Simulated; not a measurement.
**C3H2BrF: geometry optimisation in Python**

A script is to give a geometry optimisation; the system is C3H2BrF. SMILES: FC1=C(Br)C1.

Program: an electronic-structure code, driven from Python. Level of theory: PBE+D4/def2-SVP. These are calculated values, not measurements.

## 1. The system

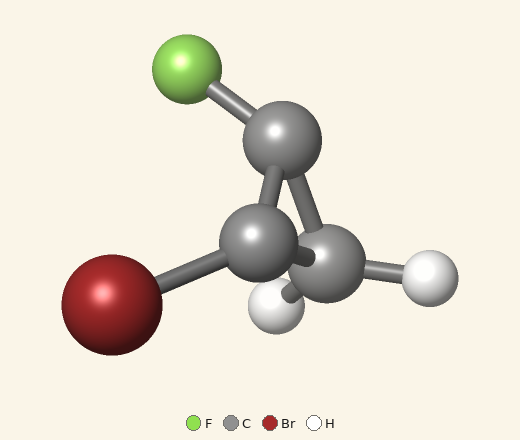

The structure that the script starts from, seen from a chosen angle (fluorine green, carbon grey, bromine red, hydrogen white).

The script holds or builds the structure itself.

## 2. The script

The input, run_opt.py:

```python
"""Geometry optimisation of C3H2BrF."""

import itertools

import dft
from ase.data import atomic_numbers, covalent_radii
import numpy as np


def main() -> None:
    mol = (
        dft.Crystal.molecule()
        .atom("F", (0.0135, -1.2764, 1.4545))
        .atom("C", (0.6246, -0.5007, 0.5303))
        .atom("C", (0.1878, -0.4476, -0.7499))
        .atom("Br", (-1.1768, -1.2662, -1.4451))
        .atom("C", (0.1902, 0.7688, -0.007))
        .atom("H", (-0.7629, 1.1518, 0.3703))
        .atom("H", (0.9849, 1.5023, -0.1987))
    )

    job = (
        mol.calculation()
        .basis(gaussian="def2-SVP")
        .functional("pbe", dispersion="d4")
    )
    symbols = [site.symbol for site in mol.cartesian_sites]
    start = np.array([site.position_ang for site in mol.cartesian_sites], dtype=float)
    def progress(event):
        if event["event"] == "relax_step":
            row = event["data"]
            print(f"step {row['step']:3d}  E = {row['lagrangian_ev']:.6f} eV  largest force component {row['allowed_force_max_ev_ang']:.4f} eV/A")


    r = job.relax(force_tolerance=0.02).session().plan().execute(on_event=progress).report
    end = np.array(r["positions_ang"])

    print(f"E = {r['free_energy_ev']:.6f} eV = {r['free_energy_ev'] / 27.211386246:.7f} Ha")
    print("converged:", r["converged"], " doubts:", r["published_state_doubts"] or "none")

    # pairs closer than 1.2 times the sum of covalent radii, before or after
    radius = [covalent_radii[atomic_numbers[s]] for s in symbols]
    span = lambda where, i, j: np.linalg.norm(where[i] - where[j])
    bonded = [(i, j) for i, j in itertools.combinations(range(len(symbols)), 2) if min(span(start, i, j), span(end, i, j)) < 1.2 * (radius[i] + radius[j])]
    print("pair        before    after (A)")
    for i, j in bonded:
        print(f"{symbols[i]}{i}-{symbols[j]}{j}".ljust(10), f"{span(start, i, j):8.4f} {span(end, i, j):8.4f}")
    for first, second in list(itertools.combinations(bonded, 2)):
        shared = set(first) & set(second)
        if shared and symbols[(j := shared.pop())] != "H":
            i, k = sorted((set(first) | set(second)) - {j})
            u, v = end[i] - end[j], end[k] - end[j]
            angle = np.degrees(np.arccos(np.clip(u @ v / np.linalg.norm(u) / np.linalg.norm(v), -1, 1)))
            print(f"final angle {symbols[i]}{i}-{symbols[j]}{j}-{symbols[k]}{k}: {angle:.2f} deg")
    with open("c3h2brf_opt.xyz", "w") as handle:
        handle.write(f"{len(symbols)}\nrelaxed C3H2BrF\n")
        handle.writelines(f"{s:2s} {x:11.6f} {y:11.6f} {z:11.6f}\n" for s, (x, y, z) in zip(symbols, end))


if __name__ == "__main__":
    main()
```

## 3. What the engine is handed

The package turns the script's settings into the engine's input:

```yaml
crystal:
  periodic: [false, false, false]
  atoms:
    - { symbol: F, position_ang: [0.0135, -1.2764, 1.4545] }
    - { symbol: C, position_ang: [0.6246, -0.5007, 0.5303] }
    - { symbol: C, position_ang: [0.1878, -0.4476, -0.7499] }
    - { symbol: Br, position_ang: [-1.1768, -1.2662, -1.4451] }
    - { symbol: C, position_ang: [0.1902, 0.7688, -0.007] }
    - { symbol: H, position_ang: [-0.7629, 1.1518, 0.3703] }
    - { symbol: H, position_ang: [0.9849, 1.5023, -0.1987] }
basis:
  gaussian:
    orbitals: def2-SVP
hamiltonian:
  xc: pbe
  dispersion: d4
relax:
  f_tol: 0.02
```

## 4. The run

Command:

```bash
python run_opt.py
```

What it wrote:

```text
step   1  E = -75872.673921 eV  largest force component 3.7911 eV/A
step   2  E = -75873.243434 eV  largest force component 1.5814 eV/A
step   3  E = -75873.584711 eV  largest force component 1.2713 eV/A
step   4  E = -75873.839085 eV  largest force component 1.8834 eV/A
step   5  E = -75873.757216 eV  largest force component 2.5626 eV/A
step   6  E = -75873.946066 eV  largest force component 0.2974 eV/A
step   7  E = -75873.992877 eV  largest force component 0.2810 eV/A
step   8  E = -75874.003131 eV  largest force component 0.1375 eV/A
step   9  E = -75874.002777 eV  largest force component 0.2012 eV/A
step  10  E = -75874.003630 eV  largest force component 0.0355 eV/A
step  11  E = -75874.003904 eV  largest force component 0.0208 eV/A
step  12  E = -75874.003929 eV  largest force component 0.0026 eV/A
E = -75874.003955 eV = -2788.3182161 Ha
converged: True  doubts: none
pair        before    after (A)
F0-C1        1.3525   1.3157
C1-C2        1.3537   1.3056
C1-C4        1.4453   1.4954
C2-Br3       1.7365   1.8460
C2-C4        1.4253   1.5416
C4-H5        1.0943   1.1117
C4-H6        1.0983   1.1117
final angle F0-C1-C2: 150.32 deg
final angle F0-C1-C4: 143.29 deg
final angle C2-C1-C4: 66.38 deg
final angle C1-C2-Br3: 153.40 deg
final angle C1-C2-C4: 62.72 deg
final angle C1-C4-C2: 50.89 deg
final angle C1-C4-H5: 120.12 deg
final angle C1-C4-H6: 120.12 deg
final angle Br3-C2-C4: 143.88 deg
final angle C2-C4-H5: 119.24 deg
final angle C2-C4-H6: 119.24 deg
final angle H5-C4-H6: 113.46 deg
```

It took 24 s on 1 thread of AMD EPYC 9B14 (Zen 4), shared host; peak memory 0.26 GiB.

c3h2brf_opt.xyz, as written:

```xyz
7
relaxed C3H2BrF
F     0.593709   -1.245393    1.719269
C     0.221744   -0.572417    0.651626
C    -0.279164   -0.543792   -0.553678
Br   -0.997080   -1.329680   -2.061848
C     0.131947    0.803451    0.072698
H    -0.657998    1.504311    0.419943
H     1.048142    1.315520   -0.293609
```

## 5. Size and end state of the run

From the engine's report, whether the script printed it or not:

```csv
item,value
SCF cycles in all,127
orbitals,98
total energy (eV),-75874.00395
```

## 6. Path of the relaxation

The steps of the relaxation:

```csv
step,energy from step 1 (eV),largest force component (eV/Å)
1,0.0000,3.7911
2,-0.5695,1.5814
3,-0.9108,1.2713
4,-1.1652,1.8834
5,-1.0833,2.5626
6,-1.2721,0.2974
7,-1.3190,0.2810
8,-1.3292,0.1375
9,-1.3289,0.2012
10,-1.3297,0.0355
11,-1.3300,0.0208
12,-1.3300,0.0026
```

Step 1 is the start. Steps 5, 9 were tried and not accepted.

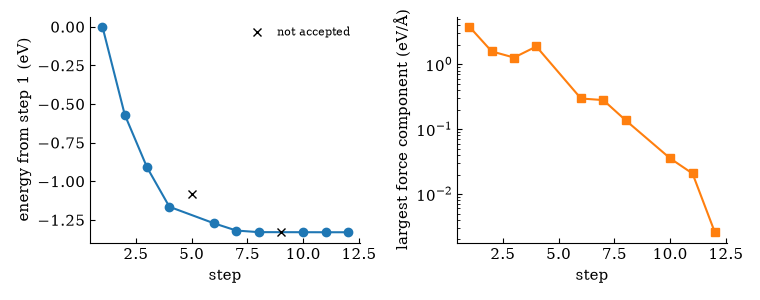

Energy and largest force along the relaxation.

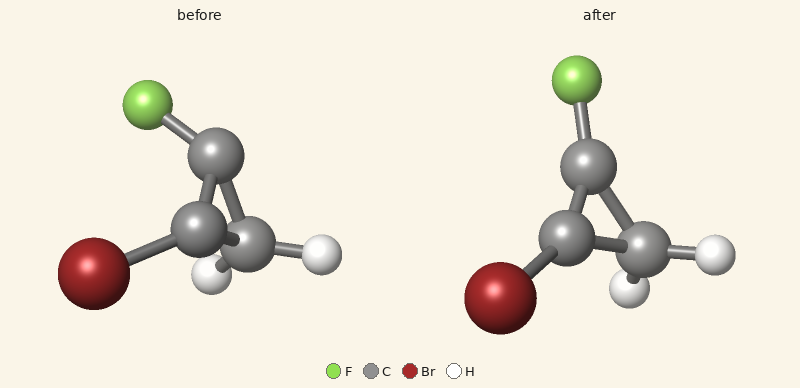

Before and after, at one scale.

Before: Bond lengths: F1–C2 1.353 Å, C2–C3 1.354 Å, C3–Br4 1.737 Å, C2–C5 1.445 Å, C3–C5 1.425 Å, C5–H6 1.094 Å, C5–H7 1.098 Å. Angles: F1–C2–C3 121.5°, F1–C2–C5 128.5°, C3–C2–C5 61.1°, C2–C3–Br4 127.9°, C2–C3–C5 62.6°, Br4–C3–C5 127.8°, C2–C5–C3 56.3°, C2–C5–H6 116.2°, C2–C5–H7 115.7°, C3–C5–H6 118.5°, C3–C5–H7 118.7°, H6–C5–H7 117.2°.

After: Bond lengths: F1–C2 1.316 Å, C2–C3 1.306 Å, C3–Br4 1.846 Å, C2–C5 1.495 Å, C3–C5 1.542 Å, C5–H6 1.112 Å, C5–H7 1.112 Å. Angles: F1–C2–C3 150.3°, F1–C2–C5 143.3°, C3–C2–C5 66.4°, C2–C3–Br4 153.4°, C2–C3–C5 62.7°, Br4–C3–C5 143.9°, C2–C5–C3 50.9°, C2–C5–H6 120.1°, C2–C5–H7 120.1°, C3–C5–H6 119.2°, C3–C5–H7 119.2°, H6–C5–H7 113.5°.

## 7. Results

| quantity | value |
| --- | --- |
| total energy | -75874.0040 eV |
| dipole moment | 0.53 D |
| moves of the relaxation | 9 |
| energy gained | 1.330 eV |
| last largest force component | 0.0026 eV/Å |

What this shows: The relaxation took 9 moves; the largest shift is 0.646 Å, of atom 4 (Br). The end point is the stationary point reached from this start; no frequency run checks that it is a minimum, and the basis set is modest.
